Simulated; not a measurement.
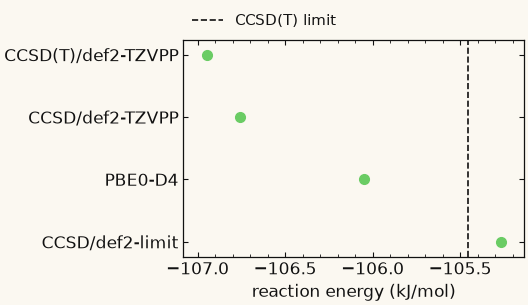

Electronic reaction energy of C₂H₇BO (CCBO) + AlNH₄ ([NH2][AlH2]) → AlBNH₅O (OB[NH][AlH2]) + C₂H₆ (CC) (SMILES in brackets) at several levels (functionals in def2-TZVPP unless a basis is named), isolated molecules at PBE0-D4 triple-zeta geometries, minima by their frequencies, no zero-point or thermal terms. The line is frozen-core CCSD(T) at the basis limit (MP2 extrapolated from triple and quadruple zeta, plus CCSD(T) less MP2 in a smaller set). The distance of CCSD(T)/def2-TZVPP and CCSD/def2-TZVPP to the limit includes basis error.

What do zero-point energy and temperature add?

Zero-point change 4.1 kJ/mol; at 298.15 K and 1 bar the CCSD(T) limit plus thermal terms gives an enthalpy of reaction of −102.3 and a free energy of −96.4 kJ/mol (harmonic PBE0-D4 modes, ideal gas).

What range do the values span, the line included?

From −106.9 kJ/mol (CCSD(T)/def2-TZVPP) to −105.3 kJ/mol (CCSD/def2-limit).

Caveats: one conformer of each flexible molecule.
